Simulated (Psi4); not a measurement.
# Energy and gradient calculation, with input and output: CH4ClNSi

System: CH4ClNSi, SMILES N=C([SiH3])Cl.
Method: PBE/6-31G*, RKS (Psi4 1.11).

The geometry comes from this level: PBE0-D4/def2-TZVP.

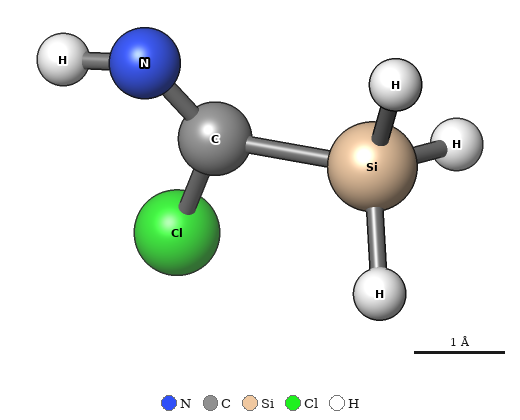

The structure (ball-and-stick view, seen at a tilt).

**Key numbers**

- outcome: converged
- total energy: −844.437803 hartree
- basis functions: 76
- largest force: 1.359 eV/Å
- HOMO: −6.66 eV
- LUMO: −1.90 eV
- dipole moment: 0.23 D
- hardware: 1 thread of Intel Xeon (Granite Rapids), 16 GiB of memory available, shared host
- wall time: 6.3 s
- peak memory: 0.55 GiB

**Input (calc.inp)**
```
memory 1600 MB

molecule {
  N     -0.134000     1.454700    -0.961900
  C     -0.418500     0.335400    -0.490000
  Si     0.653400    -0.598300     0.760300
  Cl    -1.899100    -0.560600    -0.931300
  H     -0.820600     1.817500    -1.623900
  H      1.022600    -1.900500     0.155700
  H     -0.163500    -0.822600     1.976900
  H      1.851900     0.217300     1.058400
  units angstrom
  symmetry c1
}

set globals {
  basis    6-31G*
  scf_type df
  guess    core
}

e_tot, wfn = gradient('pbe', return_wfn=True)
```

Run as:
```bash
psi4 calc.inp calc.out -n 1
```

**What the program printed**
```
Psi4 1.11 release

gradient() will perform analytic gradient computation.

   => Loading Basis Set <=

    Name: 6-31G*
    Role: ORBITAL
    Keyword: BASIS

         ---------------------------------------------------------
                                   SCF
                              RKS Reference
                        1 Threads,   1525 MiB Core
         ---------------------------------------------------------

  ==> Geometry <==

    Molecular point group: c1
    Full point group: C1

    Geometry (in Angstrom), charge = 0, multiplicity = 1:

       Center              X                  Y                   Z               Mass
    ------------   -----------------  -----------------  -----------------  -----------------
         N            0.437330997986     1.590651035992    -0.649297487656    14.003074004430
         C            0.152830997986     0.471351035992    -0.177397487656    12.000000000000
         SI           1.224730997986    -0.462348964008     1.072902512344    27.976926534650
         CL          -1.327769002014    -0.424648964008    -0.618697487656    34.968852682000
         H           -0.249269002014     1.953451035992    -1.311297487656     1.007825032230
         H            1.593930997986    -1.764548964008     0.468302512344     1.007825032230
         H            0.407830997986    -0.686648964008     2.289502512344     1.007825032230
         H            2.423230997986     0.353251035992     1.371002512344     1.007825032230

  Running in c1 symmetry.

  Rotational constants: A =      0.22761  B =      0.10332  C =      0.07289 [cm^-1]
  Rotational constants: A =   6823.51812  B =   3097.59074  C =   2185.09156 [MHz]
  Nuclear repulsion =  195.402627469880798

  Charge       = 0
  Multiplicity = 1
  Electrons    = 48
  Nalpha       = 24
  Nbeta        = 24

  ==> Algorithm <==

  SCF Algorithm Type is DF.
  DIIS enabled.
  MOM disabled.
  Fractional occupation disabled.
  Guess Type is CORE.
  Energy threshold   = 1.00e-08
  Density threshold  = 1.00e-08
  Integral threshold = 1.00e-12

  ==> Primary Basis <==

  Basis Set: 6-31G*
    Blend: 6-31G*
    Number of shells: 36
    Number of basis functions: 76
    Number of Cartesian functions: 76
    Spherical Harmonics?: false
    Max angular momentum: 2

  ==> DFT Potential <==

   => LibXC <=

    Version 7.1.2

   => Composite Functional: PBE <=

    PBE GGA Exchange-Correlation Functional

    Deriv               =              1
    GGA                 =           TRUE
    Meta                =          FALSE

    Exchange Hybrid     =          FALSE
    MP2 Hybrid          =          FALSE

   => Exchange Functionals <=

    1.0000     XC_GGA_X_PBE

   => Correlation Functionals <=

    1.0000     XC_GGA_C_PBE

   => LibXC Density Thresholds  <==

    XC_GGA_C_PBE:  1.00E-12
    XC_GGA_X_PBE:  1.00E-15

   => Molecular Quadrature <=

    Radial Scheme          =       TREUTLER
    Pruning Scheme         =           NONE
    Nuclear Scheme         =       TREUTLER

    Blocking Scheme        =         OCTREE
    BS radius alpha        =              1
    Pruning alpha          =              1
    Radial Points          =             75
    Spherical Points       =            302
    Total Points           =         172383
    Total Blocks           =           1358
    Max Points             =            256
    Max Functions          =             74
    Weights Tolerance      =       1.00E-15

   => Loading Basis Set <=

    Name: (6-31G* AUX)
    Role: JKFIT
    Keyword: DF_BASIS_SCF

  ==> Integral Setup <==

  DFHelper Memory: AOs need 0.026 GiB; user supplied 0.812 GiB.
  SCF_SUBTYPE=INCORE selected. In-core MEM_DF algorithm will be used.
  Using in-core AOs.

  ==> MemDFJK: Density-Fitted J/K Matrices <==

    J tasked:                   Yes
    K tasked:                    No
    wK tasked:                   No
    Memory [MiB]:               831
    Algorithm:                 Core
    Schwarz Cutoff:           1E-12
    Mask sparsity (%):       1.0042
    Fitting Condition:        1E-10

   => Auxiliary Basis Set <=

  Basis Set: (6-31G* AUX)
    Blend: CC-PVDZ-JKFIT
    Number of shells: 156
    Number of basis functions: 522
    Number of Cartesian functions: 522
    Spherical Harmonics?: false
    Max angular momentum: 3

  Cached 100.0% of DFT collocation blocks in 0.305 [GiB].

  Minimum eigenvalue in the overlap matrix is 4.7954453476E-03.
  Reciprocal condition number of the overlap matrix is 7.5420685509E-04.
    Using symmetric orthogonalization.

  ==> Pre-Iterations <==

  SCF Guess: Core (One-Electron) Hamiltonian.

   -------------------------------------------------------
    Irrep   Nso     Nmo     Nalpha   Nbeta   Ndocc  Nsocc
   -------------------------------------------------------
     A         76      76      24      24      24       0
   -------------------------------------------------------
    Total      76      76      24      24      24       0
   -------------------------------------------------------

  ==> Iterations <==

                           Total Energy        Delta E     RMS |[F,P]|

   @DF-RKS iter   1:  -801.85431518108953   -8.01854e+02   8.49398e-02 DIIS/ADIIS
   @DF-RKS iter   2:  -813.05584109183212   -1.12015e+01   6.02713e-02 DIIS/ADIIS
   @DF-RKS iter   3:  -832.13157711022711   -1.90757e+01   4.52875e-02 DIIS/ADIIS
   @DF-RKS iter   4:  -838.42293792252110   -6.29136e+00   3.36029e-02 DIIS/ADIIS
   @DF-RKS iter   5:  -842.84938707989272   -4.42645e+00   2.04493e-02 DIIS/ADIIS
   @DF-RKS iter   6:  -844.17388569263187   -1.32450e+00   8.92639e-03 DIIS/ADIIS
   @DF-RKS iter   7:  -844.39719540440183   -2.23310e-01   3.42795e-03 DIIS/ADIIS
   @DF-RKS iter   8:  -844.41372206769756   -1.65267e-02   2.92299e-03 DIIS/ADIIS
   @DF-RKS iter   9:  -844.43648954792832   -2.27675e-02   6.47142e-04 DIIS/ADIIS
   @DF-RKS iter  10:  -844.43774796656407   -1.25842e-03   1.21389e-04 DIIS/ADIIS
   @DF-RKS iter  11:  -844.43780031742222   -5.23509e-05   2.54654e-05 DIIS
   @DF-RKS iter  12:  -844.43780254851697   -2.23109e-06   4.18665e-06 DIIS
   @DF-RKS iter  13:  -844.43780261521169   -6.66947e-08   6.34133e-07 DIIS
   @DF-RKS iter  14:  -844.43780261684026   -1.62856e-09   1.74553e-07 DIIS
   @DF-RKS iter  15:  -844.43780261697032   -1.30058e-10   3.56000e-08 DIIS
   @DF-RKS iter  16:  -844.43780261697441   -4.09273e-12   6.28580e-09 DIIS
  Energy and wave function converged.

  ==> Post-Iterations <==

   Electrons on quadrature grid:
      Ntotal   =   48.0000152234 ; deviation = 1.522e-05

    Orbital Energies [Eh]
    ---------------------

    Doubly Occupied:

       1A   -100.687624     2A    -65.433347     3A    -14.020686
       4A     -9.996396     5A     -9.185909     6A     -7.010436
       7A     -7.000940     8A     -7.000183     9A     -5.071529
      10A     -3.482979    11A     -3.481622    12A     -3.481611
      13A     -0.866513    14A     -0.761535    15A     -0.568939
      16A     -0.484817    17A     -0.449878    18A     -0.363722
      19A     -0.363678    20A     -0.323997    21A     -0.315006
      22A     -0.274600    23A     -0.270428    24A     -0.244739

    Virtual:

      25A     -0.069672    26A     -0.023121    27A      0.009727
      28A      0.040936    29A      0.052389    30A      0.077273
      31A      0.114968    32A      0.173410    33A      0.187598
      34A      0.195915    35A      0.279376    36A      0.290414
      37A      0.377944    38A      0.402387    39A      0.415382
      40A      0.446283    41A      0.478272    42A      0.525292
      43A      0.578844    44A      0.592428    45A      0.622299
      46A      0.624951    47A      0.657521    48A      0.691300
      49A      0.721089    50A      0.783173    51A      0.800591
      52A      0.825040    53A      0.852153    54A      0.869885
      55A      0.887002    56A      0.953450    57A      1.011392
      58A      1.023947    59A      1.077581    60A      1.084856
      61A      1.120098    62A      1.373537    63A      1.420492
      64A      1.481368    65A      1.726453    66A      1.825144
      67A      1.875971    68A      2.133141    69A      2.232626
      70A      2.363805    71A      2.505080    72A      2.685424
      73A      2.865454    74A      3.679937    75A      3.982516
      76A      4.219010

    Final Occupation by Irrep:
              A
    DOCC [    24 ]
    NA   [    24 ]
    NB   [    24 ]

  @DF-RKS Final Energy:  -844.43780261697441

   => Energetics <=

    Nuclear Repulsion Energy =            195.4026274698807981
    One-Electron Energy =               -1553.1002769860410808
    Two-Electron Energy =                 575.7127011043889979
    DFT Exchange-Correlation Energy =     -62.4528542052031668
    Empirical Dispersion Energy =           0.0000000000000000
    VV10 Nonlocal Energy =                  0.0000000000000000
    Total Energy =                       -844.4378026169744089

Computation Completed

Properties will be evaluated at   0.000000,   0.000000,   0.000000 [a0]

Properties computed using the SCF density matrix

 Multipole Moments:

 ------------------------------------------------------------------------------------
     Multipole            Electronic (a.u.)      Nuclear  (a.u.)        Total (a.u.)
 ------------------------------------------------------------------------------------

 L = 1.  Multiply by 2.5417464519 to convert [e a0] to [Debye]
 Dipole X            :         -5.0895233            5.1555280            0.0660047
 Dipole Y            :         -0.2654278            0.2385774           -0.0268504
 Dipole Z            :         -3.1741043            3.2329824            0.0588781
 Magnitude           :                                                    0.0924348

 ------------------------------------------------------------------------------------

	total time  =          5 seconds =       0.08 minutes

         ------------------------------------------------------------
                                   SCF GRAD
         ------------------------------------------------------------

  ==> Geometry <==

    Molecular point group: c1
    Full point group: C1

    Geometry (in Angstrom), charge = 0, multiplicity = 1:

       Center              X                  Y                   Z               Mass
    ------------   -----------------  -----------------  -----------------  -----------------
         N            0.437330997986     1.590651035992    -0.649297487656    14.003074004430
         C            0.152830997986     0.471351035992    -0.177397487656    12.000000000000
         SI           1.224730997986    -0.462348964008     1.072902512344    27.976926534650
         CL          -1.327769002014    -0.424648964008    -0.618697487656    34.968852682000
         H           -0.249269002014     1.953451035992    -1.311297487656     1.007825032230
         H            1.593930997986    -1.764548964008     0.468302512344     1.007825032230
         H            0.407830997986    -0.686648964008     2.289502512344     1.007825032230
         H            2.423230997986     0.353251035992     1.371002512344     1.007825032230

  Nuclear repulsion =  195.402627469880798

  ==> Basis Set <==

  Basis Set: 6-31G*
    Blend: 6-31G*
    Number of shells: 36
    Number of basis functions: 76
    Number of Cartesian functions: 76
    Spherical Harmonics?: false
    Max angular momentum: 2

  ==> DFJKGrad: Density-Fitted SCF Gradients <==

    Gradient:                    1
    J tasked:                  Yes
    K tasked:                   No
    wK tasked:                  No
    Integrals threads:           1
    Memory [MiB]:             1144
    Schwarz Cutoff:          1E-12
    Fitting Condition:       1E-10

   => Auxiliary Basis Set <=

  Basis Set: (6-31G* AUX)
    Blend: CC-PVDZ-JKFIT
    Number of shells: 156
    Number of basis functions: 522
    Number of Cartesian functions: 522
    Spherical Harmonics?: false
    Max angular momentum: 3

  ==> DFT Potential <==

   => LibXC <=

    Version 7.1.2

   => Composite Functional: PBE <=

    PBE GGA Exchange-Correlation Functional

    Deriv               =              1
    GGA                 =           TRUE
    Meta                =          FALSE

    Exchange Hybrid     =          FALSE
    MP2 Hybrid          =          FALSE

   => Exchange Functionals <=

    1.0000     XC_GGA_X_PBE

   => Correlation Functionals <=

    1.0000     XC_GGA_C_PBE

   => LibXC Density Thresholds  <==

    XC_GGA_C_PBE:  1.00E-12
    XC_GGA_X_PBE:  1.00E-15

   => Molecular Quadrature <=

    Radial Scheme          =       TREUTLER
    Pruning Scheme         =           NONE
    Nuclear Scheme         =       TREUTLER

    Blocking Scheme        =         OCTREE
    BS radius alpha        =              1
    Pruning alpha          =              1
    Radial Points          =             75
    Spherical Points       =            302
    Total Points           =         172383
    Total Blocks           =           1358
    Max Points             =            256
    Max Functions          =             74
    Weights Tolerance      =       1.00E-15

  -Total Gradient:
     Atom            X                  Y                   Z
    ------   -----------------  -----------------  -----------------
       1       -0.014875938962    -0.021638448696     0.002995175341
       2       -0.001424583346     0.014152431991    -0.009238947892
       3       -0.000255334275    -0.000793838747     0.000282165605
       4        0.013520783867     0.009350425547     0.003334007940
       5        0.006580311878    -0.004406663744     0.006892852486
       6       -0.001543472158     0.004596881397     0.001595842110
       7        0.002361082242     0.001053170070    -0.004388872962
       8       -0.004340230570    -0.002341728240    -0.001440300557

	total time  =          0 seconds =       0.00 minutes

    Psi4 run time: 0:00:05.35
```

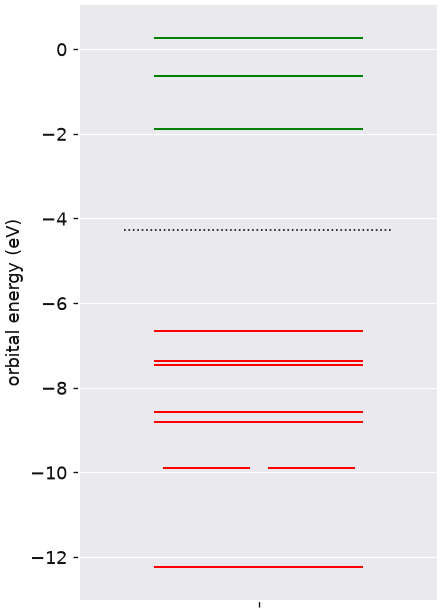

Orbital energies near the frontier; the dotted line parts filled from empty levels, and levels within 0.02 eV of each other stand side by side. Highest filled −6.66 eV, lowest empty −1.90 eV, 4.76 eV apart.
